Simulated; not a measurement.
# LiH3Rh2C3: what a guessed cell relaxes into

Where does this trial cell of LiH3Rh2C3 go when cell and atoms are let free?

Program: an electronic-structure code. Level of theory: DFT PBE, scalar-relativistic, plane waves, PAW. These are calculated values, not measurements.

### 1 The starting structure

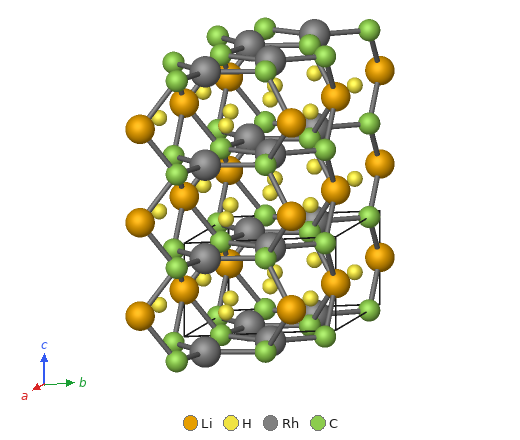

Start, viewed slightly off an axis; lithium amber, hydrogen yellow, rhodium grey, carbon green. 2×1×3 cells are drawn. Atoms on the faces are drawn again on the opposite ones.

Coordinates:

```
CELL_PARAMETERS angstrom
5.84660 0.00000 0.00000
-2.92330 5.06330 0.00000
0.00000 0.00000 3.56239
ATOMIC_POSITIONS crystal
Li 0.00000 0.00000 0.50000
H 0.56800 0.00000 0.50000
H 0.43200 0.43200 0.50000
H 0.00000 0.56800 0.50000
Rh 0.33333 0.66667 0.00000
Rh 0.66667 0.33333 0.00000
C 0.24200 0.00000 0.00000
C 0.75800 0.75800 0.00000
C 0.00000 0.24200 0.00000
```

A structure generator made this guess: species swapped into a database cell of Tm3Mn3Ga2Si (P-62m, No. 189), with H on the Tm sites, C on the Mn sites, Rh on the Ga sites and Li on the Si sites. The dimensions are guesses.

### 2 A first look at the guess

Input file input.yaml:

```yaml
crystal:
  lattice:
    - [5.84659654, 0.0, 0.0]
    - [-2.92329827, 5.06330113, 0.0]
    - [0.0, 0.0, 3.56238557]
  atoms:
    - { symbol: Li, position: [0.0, 0.0, 0.5] }
    - { symbol: H, position: [0.56800002, 0.0, 0.5] }
    - { symbol: H, position: [0.43199998, 0.43199998, 0.5] }
    - { symbol: H, position: [0.0, 0.56800002, 0.5] }
    - { symbol: Rh, position: [0.33333333, 0.66666667, 0.0] }
    - { symbol: Rh, position: [0.66666667, 0.33333333, 0.0] }
    - { symbol: C, position: [0.242, 0.0, 0.0] }
    - { symbol: C, position: [0.758, 0.758, 0.0] }
    - { symbol: C, position: [0.0, 0.242, 0.0] }
basis:
  ecutwfc: 420
kpoints:
  mp_grid: { grid: [3, 3, 6] }
hamiltonian:
  xc: pbe
scf:
  occupations: { method: gaussian, width: 0.1 }
  lower_state_search: "off"
output:
  forces: true
  stress: true
  eigenvalues: true
```

Run with:

```console
$ dft run input.yaml --threads 1 --pin off --max-ram 2560MiB --backend cpu --events-out ev --progress --plain --runs-dir out
```

The program printed, cut to the lines that bear on the results:

```text
Warning: RAYON_NUM_THREADS=1 ignored (pool sized by the plan → 1); use --threads N
[...]
Pseudopotentials: kind: paw
Pseudopotential: Li, paw, valence charge 3, recommended cutoff 420 eV (normal), Li.paw
Pseudopotential: H, paw, valence charge 1, recommended cutoff 420 eV (normal), H.paw
Pseudopotential: Rh, paw, valence charge 17, recommended cutoff 420 eV (normal), Rh.paw
Pseudopotential: C, paw, valence charge 4, recommended cutoff 420 eV (normal), C.paw
Functional definition: PBE
[...]
Crystal: 9 atoms, lattice volume = 105.458 Å³
Basis set: ecut = 420 eV, 2099 PW (Γ), exchange–correlation on 80×80×48 points (8 copies of the dense FFT grid, shifted against one another)
[...]
Entropy (-TS):   -0.014674 eV (-1.630 meV/atom)
Fermi energy:    6.679761 eV
[...]
--- Forces (eV/Å), atoms counted from 1 ---
  atom   1  Li    -0.00000000     0.00000000     0.00000000
  atom   2  H     -0.35289463     0.00000000     0.00000000
  atom   3  H      0.17644732     0.30561572     0.00000000
  atom   4  H      0.17644732    -0.30561572     0.00000000
  atom   5  Rh    -0.00000000     0.00000000     0.00000000
  atom   6  Rh    -0.00000000    -0.00000000     0.00000000
  atom   7  C      1.78877179     0.00000000     0.00000000
  atom   8  C     -0.89438590    -1.54912181     0.00000000
[...]
--- Stress (GPa, compression-positive) ---
      -32.941139       0.000000       0.000000
        0.000000     -32.941139       0.000000
        0.000000       0.000000     -13.439908
  P = ⅓ Tr σ = -26.4407 GPa (-264.407 kbar)
--- Band table (eV; the first three rows and the last of 12) ---
[...]
```

Wall time 1.1 s (1 thread of AMD EPYC 9R45 (Zen 5), shared host); peak memory 0.36 GiB.

Read-out: pressure -26.4 GPa, largest force 1.79 eV/Å, gap on this mesh none (metal). A guess like this is first relaxed loosely on the coarse mesh.

[end of part 1 of 3]
